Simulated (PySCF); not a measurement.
## C6H13P: NMR shielding calculation

System: C6H13P, SMILES CC(C)P1C[C@H]1C.
Method: GIAO PBE0/pcSseg-1 NMR shielding, non-relativistic, gas phase (PySCF 2.14.0).

The geometry comes from this level: GFN2-xTB. Figures and captions count atoms from 1; the log counts them from 0 in places.

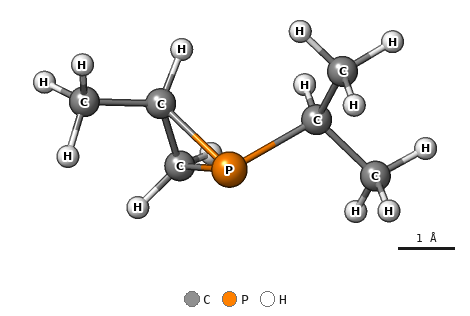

The structure as given in the input (ball-and-stick view, seen at a tilt). Bond lengths as drawn: C–C 1.51 to 1.53 Å, C–H 1.08 to 1.10 Å and C–P 1.85 to 1.89 Å.

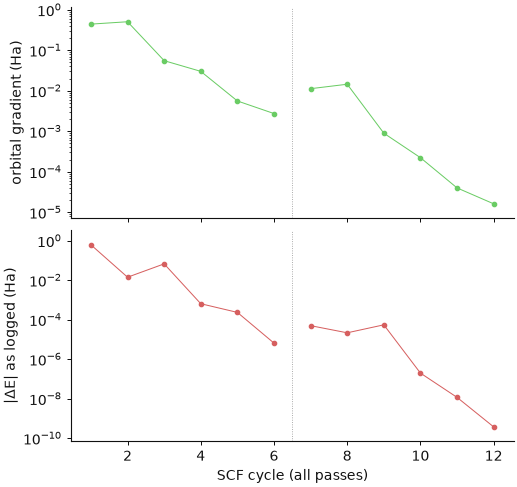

Convergence of the self-consistent field: orbital gradient and size of the energy change against the SCF cycle. The dotted line marks the change from a coarse to the final integration grid. The first 6 cycles use a coarse grid, the final grid takes over at cycle 7, and the field converges after 12 cycles in all.

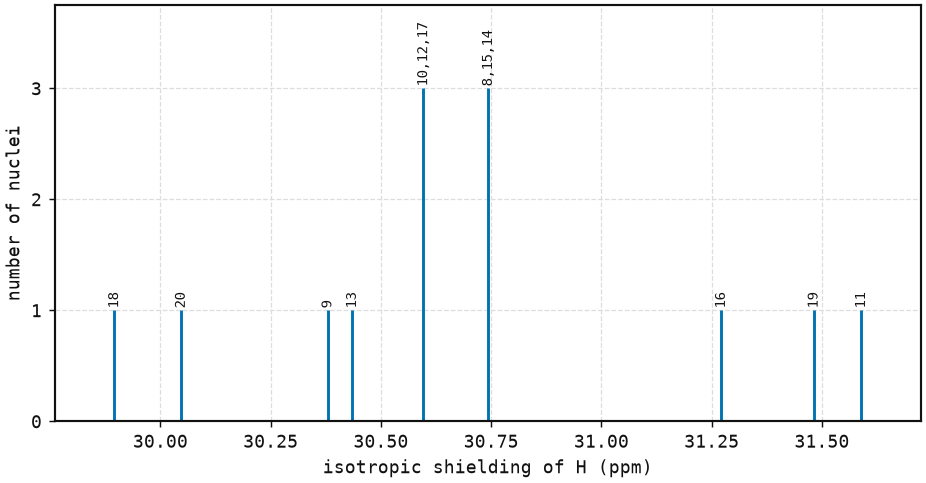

Isotropic shieldings of the hydrogen nuclei in this fixed geometry, labelled by atom number; shielding grows to the right, so chemical shift grows to the left. The least shielded is H18 (29.9 ppm), the most shielded H11 (31.6 ppm).

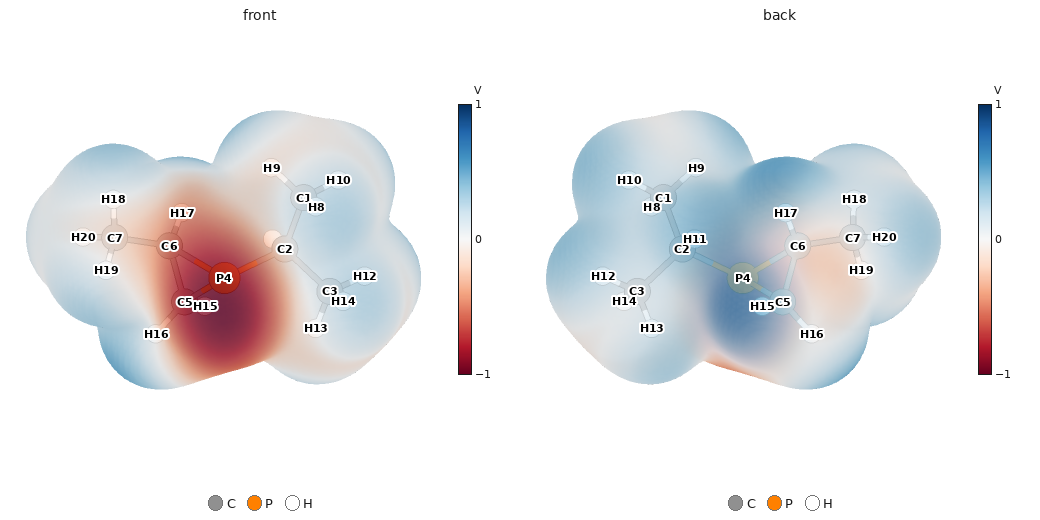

The electrostatic potential painted on the density surface at 0.001 e/bohr³, seen at a tilt and from behind; red is negative and blue positive. Its dipole moment is 1.33 D.

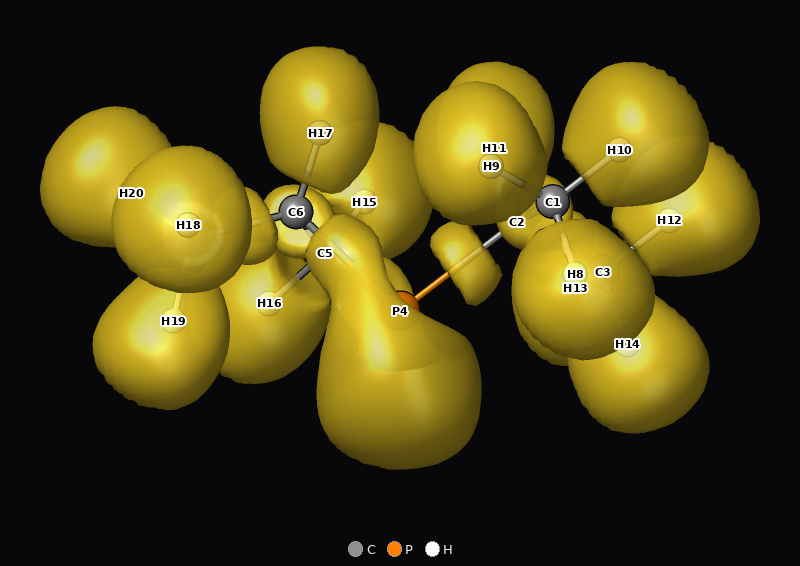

Isosurface of the electron localisation function at 0.75 (yellow), seen from the side. Only the valence region is drawn (cores and ρ < 0.01 e/Å³ removed).

These pictures come from the run below.

**The input**
```
{"job": {"kind": "nmr", "xc": "PBE0", "basis": "pcSseg-1"}, "charge": 0, "multiplicity": 1}
C     -1.788837    -0.374661     1.350859
C     -1.266578    -0.008242    -0.034602
C     -2.277645     0.844534    -0.794900
P      0.350172     0.950205     0.137731
C      1.261660     0.257035    -1.309813
C      1.544129    -0.459386    -0.016138
C      2.917893    -0.328433     0.592717
H     -1.980688     0.525417     1.932123
H     -1.061417    -0.980119     1.889470
H     -2.717445    -0.938035     1.272553
H     -1.072402    -0.926265    -0.602880
H     -3.206408     0.295214    -0.942537
H     -1.883836     1.128298    -1.769828
H     -2.500867     1.753617    -0.239132
H      0.697393    -0.259178    -2.075915
H      2.058731     0.872716    -1.706443
H      1.119023    -1.454619     0.081541
H      2.911046    -0.634105     1.637340
H      3.260669     0.703060     0.538412
H      3.630261    -0.956374     0.056407
```

The first line tells a small driver script what to run in PySCF; the rest is the geometry in Å.

Launched with:
```bash
OMP_NUM_THREADS=1 python <driver script> task.json out
```

**Output**
```
coarse grid: 16200 points
cycle   1  E = -577.2352593227  dE =  6.170e-01  |g| = 4.424e-01  |ddm| = 3.890e+00
cycle   2  E = -577.2211500155  dE =  1.411e-02  |g| = 5.062e-01  |ddm| = 8.244e-01
cycle   3  E = -577.2880879706  dE = -6.694e-02  |g| = 5.537e-02  |ddm| = 4.933e-01
cycle   4  E = -577.2887290275  dE = -6.411e-04  |g| = 3.018e-02  |ddm| = 1.195e-01
cycle   5  E = -577.2889621426  dE = -2.331e-04  |g| = 5.606e-03  |ddm| = 3.573e-02
cycle   6  E = -577.2889686280  dE = -6.485e-06  |g| = 2.741e-03  |ddm| = 8.683e-03
final grid: 149016 points
cycle   7  E = -577.3332411663  dE = -4.957e-05  |g| = 1.127e-02  |ddm| = 3.668e-02
cycle   8  E = -577.3332196132  dE =  2.155e-05  |g| = 1.451e-02  |ddm| = 2.383e-02
cycle   9  E = -577.3332742594  dE = -5.465e-05  |g| = 8.974e-04  |ddm| = 1.468e-02
cycle  10  E = -577.3332744556  dE = -1.963e-07  |g| = 2.230e-04  |ddm| = 1.289e-03
cycle  11  E = -577.3332744672  dE = -1.157e-08  |g| = 4.002e-05  |ddm| = 2.075e-04
cycle  12  E = -577.3332744676  dE = -3.703e-10  |g| = 1.621e-05  |ddm| = 8.500e-05
converged SCF energy = -577.3332744676

GIAO shielding tensors (ppm)
atom      isotropic    diamagn.    paramagn.     s11        s22        s33       span
  0 C      163.126     247.833     -84.707    146.747    156.158    186.474     39.727
  1 C      145.415     252.564    -107.149    118.758    147.550    169.938     51.180
  2 C      163.515     247.211     -83.696    147.712    155.950    186.882     39.171
  3 P      536.537     969.008    -432.470    287.014    384.795    937.803    650.789
  4 C      168.143     257.906     -89.764    144.052    157.868    202.509     58.457
  5 C      165.926     257.750     -91.823    127.706    163.681    206.391     78.685
  6 C      165.207     243.821     -78.614    152.060    154.741    188.821     36.761
  7 H       30.720      30.949      -0.230     27.354     28.610     36.195      8.841
  8 H       30.379      31.631      -1.252     24.743     30.280     36.114     11.372
  9 H       30.573      30.093       0.480     25.924     27.430     38.365     12.441
 10 H       31.589      35.851      -4.262     27.900     31.841     35.026      7.126
 11 H       30.593      29.516       1.077     25.940     27.437     38.400     12.460
 12 H       30.435      30.589      -0.154     24.845     29.994     36.465     11.620
 13 H       30.773      30.386       0.387     27.293     28.656     36.369      9.076
 14 H       30.737      33.954      -3.217     25.017     28.105     39.088     14.071
 15 H       31.271      33.088      -1.816     25.643     27.025     41.146     15.503
 16 H       30.623      35.317      -4.695     23.901     30.030     37.937     14.036
 17 H       29.896      28.860       1.035     24.646     27.617     37.424     12.777
 18 H       31.482      29.653       1.828     26.412     29.434     38.599     12.187
 19 H       30.047      27.572       2.474     24.606     27.213     38.321     13.715
```

**Summary**

```tsv
quantity	value
outcome	converged
total energy	−577.333274 hartree
HOMO	−6.93 eV
LUMO	0.81 eV
dipole moment	1.33 D
isotropic shielding, C	145.4 to 168.1 ppm
isotropic shielding, P	536.5 ppm
isotropic shielding, H	29.9 to 31.6 ppm
hardware	1 CPU thread, shared host
wall time	38 s
peak memory	0.85 GiB
```

Hardware: one thread of Arm Neoverse V1. The machine was shared with other jobs.
